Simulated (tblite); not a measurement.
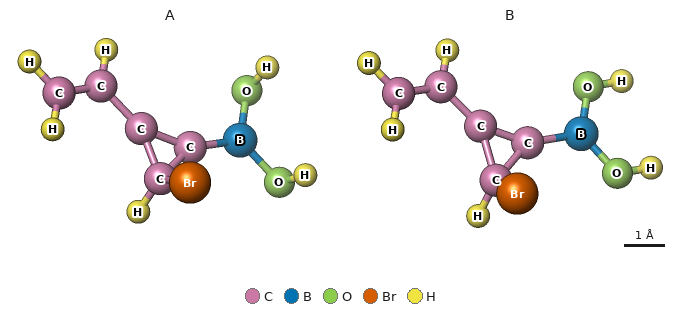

Two geometries of C5H6BBrO2, drawn at one scale. One is the start of a relaxation, the other its converged end. A ball-and-stick model, seen from a free direction.

Theory: tblite 0.8.0, GFN2-xTB geometry optimisation, gas phase. 

Q: Which geometry has the lower energy?

A: Structure B is the relaxed one. An H atom moves most after the best rigid fit: 0.84 Å. By element the largest moves are H 0.84 Å, O 0.50 Å, Br 0.44 Å, B 0.32 Å, C 0.16 Å. Some distances before and after: B–O 1.468 → 1.356 Å, C–C 1.436 → 1.328 Å, C–C 1.402 → 1.491 Å, C–C 1.390 → 1.473 Å. Bond angles that change, for instance: Br–C–H 123.2° → 108.3°, B–O–H 103.8° → 117.3°, B–O–H 104.8° → 118.1°. Among other motions, torsion angles change about B–O by about 90°, B–O by about 90°. After 89 geometry steps the energy has fallen by 2.278 eV. Cost: 1.1 s on 1 thread of Arm Neoverse N1, with other jobs on the host.
